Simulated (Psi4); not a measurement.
# UB3LYP/6-31G(d) (Cartesian functions) run of SiH2SCl (SMILES S[SiH]Cl)

Aim: the energy change on altering one bond length of SiH2SCl at UB3LYP/6-31G* (Cartesian functions), from 2 runs. Input form: a Python script.

The results are computed with Psi4 1.11.

### Step 1. Starting point

SiH2SCl has 5 atoms, charge 0, and is taken as a doublet. SMILES: `S[SiH]Cl`. Geometry: relaxed at PBE0-D4/def2-TZVP. This is one conformer, not always the lowest.

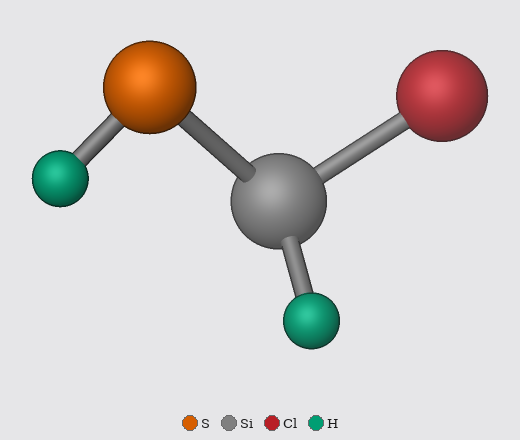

Viewed from a chosen angle; sulfur orange, silicon grey, chlorine red, hydrogen teal.

### Step 2. Energy and gradient at UB3LYP/6-31G(d) (Cartesian functions)

The input, clh2ssi.xyz:

```xyz
5
ClH2SSi
S     -1.489500     0.144700    -0.110400
Si     0.633500     0.085900    -0.296400
Cl     1.324100     1.826800     0.545500
H     -1.633000    -1.077000    -0.655900
H      1.214800    -1.053900     0.475800
```

The input, clh2ssi.py:

```python
import psi4

psi4.set_memory('1600 MB')
psi4.set_num_threads(1)
psi4.core.set_output_file('clh2ssi.out', False)

with open('clh2ssi.xyz') as f:
    atoms = ''.join(f.readlines()[2:])
mol = psi4.geometry('0 2\n' + atoms + 'symmetry c1')

psi4.set_options({
    'basis': '6-31G*',
    'reference': 'uks',
    'puream': False,
    'e_convergence': 1e-09,
    'd_convergence': 1e-08,
    'scf_type': 'pk',
    'dft_radial_points': 99,
    'dft_spherical_points': 590,
    'maxiter': 200,
})

e, wfn = psi4.gradient('b3lyp', molecule=mol, return_wfn=True)
psi4.oeprop(wfn, 'MULLIKEN_CHARGES', 'DIPOLE', 'MAYER_INDICES', title='B3LYP')
print('gradient / Eh bohr^-1')
print(e.np.round(6))
print(f'energy = {wfn.energy():.10f} Eh')
for k, v in sorted(psi4.core.scalar_variables().items()):
    print(f'{k:45s} {v:18.10f}')
```

Run with:

```sh
$ python clh2ssi.py
```

clh2ssi.out:

```text
[...]
  Running in c1 symmetry.
[...]
  Nuclear repulsion =  182.303621320240268
[...]
  Multiplicity = 2
[...]
  Nalpha       = 25
  Nbeta        = 24
[...]
    Number of basis functions: 61
[...]
   @UKS iter   1: -1149.04350481046276   -9.76182e-02   5.09509e-03 ADIIS/DIIS
[...]
   @UKS iter  12: -1149.10538717839677   -1.13687e-12   6.39567e-09 DIIS
[...]
   @S^2 Observed:                7.519010183E-01
[...]
    Orbital Energies [Eh]
    ---------------------
    Alpha Occupied:
       1A   -101.549149     2A    -88.895383     3A    -66.194668
       4A     -9.468276     5A     -7.961979     6A     -7.229706
       7A     -7.223922     8A     -7.223100     9A     -5.925649
      10A     -5.923077    11A     -5.917814    12A     -5.342314
      13A     -3.702433    14A     -3.701300    15A     -3.698464
      16A     -0.843071    17A     -0.761657    18A     -0.535612
      19A     -0.443325    20A     -0.404058    21A     -0.374924
      22A     -0.355370    23A     -0.329172    24A     -0.297001
      25A     -0.221473
    Alpha Virtual:
[...]
  @UKS Final Energy: -1149.10538717839677
   => Energetics <=
    Nuclear Repulsion Energy =            182.3036213202402678
    One-Electron Energy =               -1950.7622558962261792
    Two-Electron Energy =                 680.2764205382726459
    DFT Exchange-Correlation Energy =     -60.9231731406834953
    Empirical Dispersion Energy =           0.0000000000000000
    VV10 Nonlocal Energy =                  0.0000000000000000
    Total Energy =                      -1149.1053871783965405
[...]
  -Total Gradient:
     Atom            X                  Y                   Z
    ------   -----------------  -----------------  -----------------
       1        0.007491567274    -0.001484470111    -0.001440271585
       2       -0.005181220550     0.005724420129     0.005539540085
       3       -0.004544385454    -0.008626918011    -0.004378817786
       4        0.002522559916     0.003447250576     0.001319748389
       5       -0.000288848871     0.000938718636    -0.001039288617
[...]
 Multipole Moments:
 ------------------------------------------------------------------------------------
     Multipole            Electronic (a.u.)      Nuclear  (a.u.)        Total (a.u.)
 ------------------------------------------------------------------------------------
 L = 1.  Multiply by 2.5417464519 to convert [e a0] to [Debye]
 Dipole X            :          1.7656036           -1.7958123           -0.0302087
 Dipole Y            :          3.5506857           -4.3791194           -0.8284338
 Dipole Z            :          0.4325700           -0.7511002           -0.3185301
 Magnitude           :                                                    0.8880746
[...]
  Mulliken Charges: (a.u.)
   Center  Symbol    Alpha    Beta     Spin     Total
       1     S     8.17573  8.04190  0.13384 -0.21763
       2    SI     7.17851  6.45617  0.72234  0.36532
       3    CL     8.64304  8.58572  0.05733 -0.22876
       4     H     0.44037  0.44449 -0.00412  0.11514
       5     H     0.56234  0.47173  0.09061 -0.03407
   Total alpha = 25.00000, Total beta = 24.00000, Total charge =  0.00000
  Mayer Bond Indices:
  Total Bond Index:
[...]
```

On the terminal:

```text
gradient / Eh bohr^-1
[[ 0.007492 -0.001484 -0.00144 ]
 [-0.005181  0.005724  0.00554 ]
 [-0.004544 -0.008627 -0.004379]
 [ 0.002523  0.003447  0.00132 ]
 [-0.000289  0.000939 -0.001039]]
energy = -1149.1053871784 Eh
CURRENT ENERGY                                  -1149.1053871784
CURRENT REFERENCE ENERGY                        -1149.1053871784
DD SOLVATION ENERGY                                 0.0000000000
DFT FUNCTIONAL TOTAL ENERGY                     -1149.1053871784
DFT TOTAL ENERGY                                -1149.1053871784
DFT VV10 ENERGY                                     0.0000000000
DFT XC ENERGY                                     -60.9231731407
GRID ELECTRONS ALPHA                               25.0000004253
GRID ELECTRONS BETA                                24.0000003553
GRID ELECTRONS TOTAL                               49.0000007806
NUCLEAR REPULSION ENERGY                          182.3036213202
ONE-ELECTRON ENERGY                             -1950.7622558962
PCM POLARIZATION ENERGY                             0.0000000000
PE ENERGY                                           0.0000000000
SCF ITERATION ENERGY                            -1149.1053871784
SCF ITERATIONS                                     12.0000000000
SCF TOTAL ENERGY                                -1149.1053871784
TWO-ELECTRON ENERGY                               680.2764205383
XC GRID RADIAL POINTS                              99.0000000000
XC GRID SPHERICAL POINTS                          590.0000000000
XC GRID TOTAL POINTS                           275889.0000000000
```

It took 16 s on 1 thread of Intel Xeon at 2.60GHz (Ice Lake), shared host; peak memory 0.64 GiB.

### Step 3. The distorted shape at the same level

The input, clh2ssi.xyz:

```xyz
5
ClH2SSi
S     -1.576693     0.315667    -0.226228
Si     0.546307     0.256867    -0.412228
Cl     1.236907     1.997767     0.429672
H     -1.720193    -0.906033    -0.771728
H      1.214800    -1.053900     0.475800
```

The input, run.py:

```python
import psi4

psi4.set_memory(1600000000)
psi4.set_num_threads(1)
psi4.set_output_file('psi4.out', False)

with open('clh2ssi.xyz') as f:
    atoms = ''.join(f.readlines()[2:])
molecule = psi4.geometry('0 2\n' + atoms + 'symmetry c1')

psi4.set_options({
    'basis': '6-31G*',
    'reference': 'uks',
    'puream': False,
    'e_convergence': 1e-09,
    'd_convergence': 1e-08,
    'scf_type': 'pk',
    'dft_radial_points': 99,
    'dft_spherical_points': 590,
    'maxiter': 200,
})

result, w = psi4.gradient('B3LYP', molecule=molecule, return_wfn=True)
psi4.oeprop(w, 'DIPOLE', 'MAYER_INDICES', 'QUADRUPOLE', title='B3LYP')
print('gradient / Eh bohr^-1')
print(result.np.round(6))
print(f'energy = {w.energy():.10f} Eh')
for k, v in sorted(psi4.core.scalar_variables().items()):
    print(f'{k:45s} {v:18.10f}')
```

Run with:

```sh
$ python run.py
```

psi4.out:

```text
[...]
  Running in c1 symmetry.
[...]
  Nuclear repulsion =  181.326304209113744
[...]
  Multiplicity = 2
[...]
  Nalpha       = 25
  Nbeta        = 24
[...]
    Number of basis functions: 61
[...]
   @UKS iter   1: -1149.03269741560302   -1.37739e-01   5.12051e-03 DIIS/ADIIS
[...]
   @UKS iter  13: -1149.09489200798726   -2.95586e-12   7.13647e-09 DIIS
[...]
   @S^2 Observed:                7.532285229E-01
[...]
    Orbital Energies [Eh]
    ---------------------
    Alpha Occupied:
       1A   -101.552198     2A    -88.898608     3A    -66.205856
       4A     -9.471345     5A     -7.965229     6A     -7.232792
       7A     -7.226977     8A     -7.226148     9A     -5.928843
      10A     -5.926346    11A     -5.921091    12A     -5.350302
      13A     -3.710310    14A     -3.709222    15A     -3.706715
      16A     -0.845864    17A     -0.764403    18A     -0.526639
      19A     -0.439757    20A     -0.399050    21A     -0.374143
      22A     -0.357191    23A     -0.328109    24A     -0.299017
      25A     -0.225433
    Alpha Virtual:
[...]
  @UKS Final Energy: -1149.09489200798726
   => Energetics <=
    Nuclear Repulsion Energy =            181.3263042091137436
    One-Electron Energy =               -1948.6804197182796088
    Two-Electron Energy =                 679.1450821883991011
    DFT Exchange-Correlation Energy =     -60.8858586872204555
    Empirical Dispersion Energy =           0.0000000000000000
    VV10 Nonlocal Energy =                  0.0000000000000000
    Total Energy =                      -1149.0948920079872551
[...]
  -Total Gradient:
     Atom            X                  Y                   Z
    ------   -----------------  -----------------  -----------------
       1        0.007275649989    -0.001822310571    -0.001768372864
       2       -0.022362694808     0.039321632054    -0.016244292667
       3       -0.003993538696    -0.008536567397    -0.004549184512
       4        0.002280773336     0.003341308218     0.001228618955
       5        0.016799416770    -0.032304602254     0.021333716950
[...]
 Multipole Moments:
 ------------------------------------------------------------------------------------
     Multipole            Electronic (a.u.)      Nuclear  (a.u.)        Total (a.u.)
 ------------------------------------------------------------------------------------
 L = 1.  Multiply by 2.5417464519 to convert [e a0] to [Debye]
 Dipole X            :          1.6021434           -1.7149851           -0.1128416
 Dipole Y            :          3.8398782           -4.5376046           -0.6977263
 Dipole Z            :          0.2696875           -0.6437285           -0.3740410
 Magnitude           :                                                    0.7996636
 L = 2.  Multiply by 1.3450342976 to convert [e a0^2] to [Debye ang]
 Quadrupole XX       :       -295.7683709          265.1068411          -30.6615298
 Quadrupole XY       :       -119.9375091          121.0242694            1.0867603
[...]
```

On the terminal:

```text
gradient / Eh bohr^-1
[[ 0.007276 -0.001822 -0.001768]
 [-0.022363  0.039322 -0.016244]
 [-0.003994 -0.008537 -0.004549]
 [ 0.002281  0.003341  0.001229]
 [ 0.016799 -0.032305  0.021334]]
energy = -1149.0948920080 Eh
CURRENT ENERGY                                  -1149.0948920080
CURRENT REFERENCE ENERGY                        -1149.0948920080
DD SOLVATION ENERGY                                 0.0000000000
DFT FUNCTIONAL TOTAL ENERGY                     -1149.0948920080
DFT TOTAL ENERGY                                -1149.0948920080
DFT VV10 ENERGY                                     0.0000000000
DFT XC ENERGY                                     -60.8858586872
GRID ELECTRONS ALPHA                               25.0000006017
GRID ELECTRONS BETA                                24.0000005754
GRID ELECTRONS TOTAL                               49.0000011771
NUCLEAR REPULSION ENERGY                          181.3263042091
ONE-ELECTRON ENERGY                             -1948.6804197183
PCM POLARIZATION ENERGY                             0.0000000000
PE ENERGY                                           0.0000000000
SCF ITERATION ENERGY                            -1149.0948920080
SCF ITERATIONS                                     13.0000000000
SCF TOTAL ENERGY                                -1149.0948920080
TWO-ELECTRON ENERGY                               679.1450821884
XC GRID RADIAL POINTS                              99.0000000000
XC GRID SPHERICAL POINTS                          590.0000000000
XC GRID TOTAL POINTS                           276035.0000000000
```

Wall time 16 s (1 thread of Intel Xeon at 2.60GHz (Ice Lake), shared host); peak memory 0.63 GiB.

### Step 4. Summary of results

At UB3LYP/6-31G* (Cartesian functions):

```
                                                          quantity           value
                                         first shape: total energy  -1149.10539 Eh
                                        first shape: dipole moment          2.26 D
                   first shape: HOMO energy (highest over α and β)        -6.03 eV
                    first shape: LUMO energy (lowest over α and β)        -3.27 eV
                                                 first shape: ⟨S²⟩           0.752
                             first shape: largest force on an atom      0.550 eV/Å
                                     distorted shape: total energy  -1149.09489 Eh
                                    distorted shape: dipole moment          2.03 D
               distorted shape: HOMO energy (highest over α and β)        -6.13 eV
                distorted shape: LUMO energy (lowest over α and β)        -3.45 eV
                                             distorted shape: ⟨S²⟩           0.753
                         distorted shape: largest force on an atom      2.472 eV/Å
energy change with the Si2–H5 bond stretched from 1.494 to 1.719 Å        0.286 eV
```

In words: With the Si2–H5 bond stretched from 1.494 to 1.719 Å the energy rises by 0.29 eV (27.6 kJ/mol). The first shape isn't relaxed at this level, so the change isn't measured from a minimum. The largest force (first shape) is 0.55 eV/Å: the shape isn't a stationary point for this species at this level. Mulliken charges (first shape) run from -0.23 on Cl3 to +0.37 on Si2; they depend strongly on the basis.
